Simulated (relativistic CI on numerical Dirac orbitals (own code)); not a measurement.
```
atom Rh  Z=45  charge=2  electrons=43
nucleus A=103  rms_radius_fm=4.4945
hamiltonian dirac-coulomb  breit=on  qed=on  c_scale=1
orbitals kli  potential=per-configuration
slater_scale 0.7
correlation none
mixing on
configurations
  [Kr] 4d7
  [He] 2s2 2p5 3s2 3p6 3d10 4s2 4p6 4d8
end
absorption L2,3 T=300 lorentz=1.6 gauss=0.5
crystal_field Oh 10Dq=4700
```

Multiplet model: relativistic Dirac–Coulomb–Breit theory, one configuration a step, Slater integrals scaled by 0.7, 300 K, Voigt broadening (Lorentzian 1.6 eV, Gaussian 0.5 eV full widths), computed with a radial Dirac CI code. Dichroism is for the ground state at zero temperature, magnetised by an exchange field of 10 meV on Sz.

The L₂,₃ X-ray absorption spectrum that results:

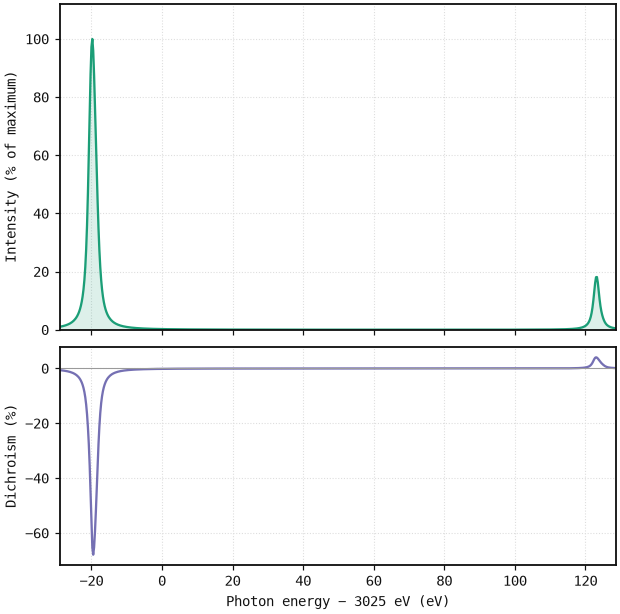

The main maxima lie at 3005.2 eV (100) and 3148.1 eV (18), heights in % of the largest; the centroid is at 3024.6 eV. The lower edge holds 0.87 of the intensity (branching ratio, edges parted at 3078 eV), and the core spin-orbit splitting of the orbitals is 147 eV. The ground state has S = 1.49. The circular dichroism (Δm = −1 less Δm = +1) is largest at 3005.5 eV, −68 % of the isotropic maximum; its integrals over the lower and upper edge are −0.184 and 0.012 of the sum over the three polarisations. The magnetised ground state has ⟨Lz⟩ = −1.02 and ⟨Sz⟩ = −0.93.

Known limits: free-ion energies, so absolute edge positions are off by a few eV from solids.
